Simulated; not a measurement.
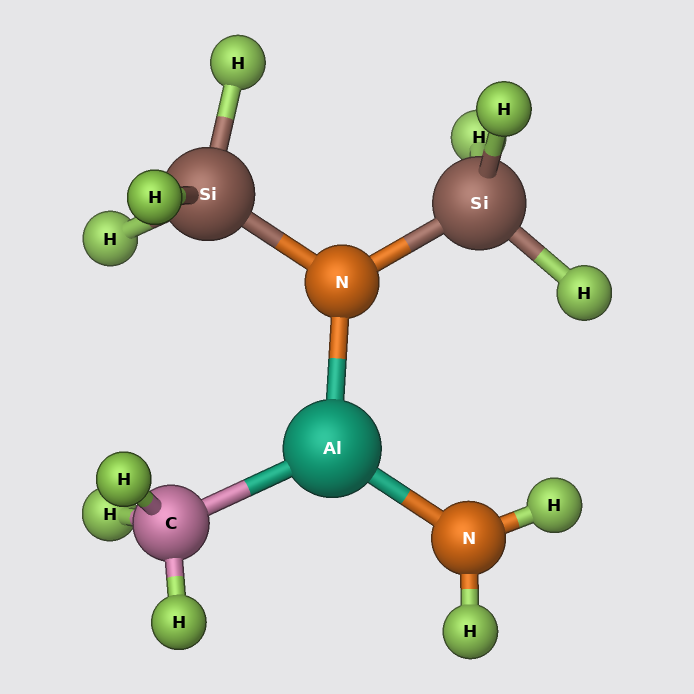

A ball-and-stick model of a molecule. Every bond is drawn as one stick, whatever its order.

Computed geometry: PBE0-D4/def2-TZVP optimisation.

Question: Count the atoms of each element.

Answer: CH₁₁AlN₂Si₂, 17 atoms: 1 carbon, 11 hydrogen, 1 aluminium, 2 nitrogen and 2 silicon.

Question: How many bonds of each kind are drawn?

Answer: 6 Si–H, 3 C–H, 2 N–H, 2 N–Si, 2 Al–N, 1 C–Al. Sticks follow a distance rule.

The PBE0-D4/def2-TZVP relaxation behind this (17 atoms in its input) took 69 s of wall time on one NVIDIA H100 GPU, with 4 threads of AMD EPYC 7R13. The host and GPU were shared, and the program was a development build.
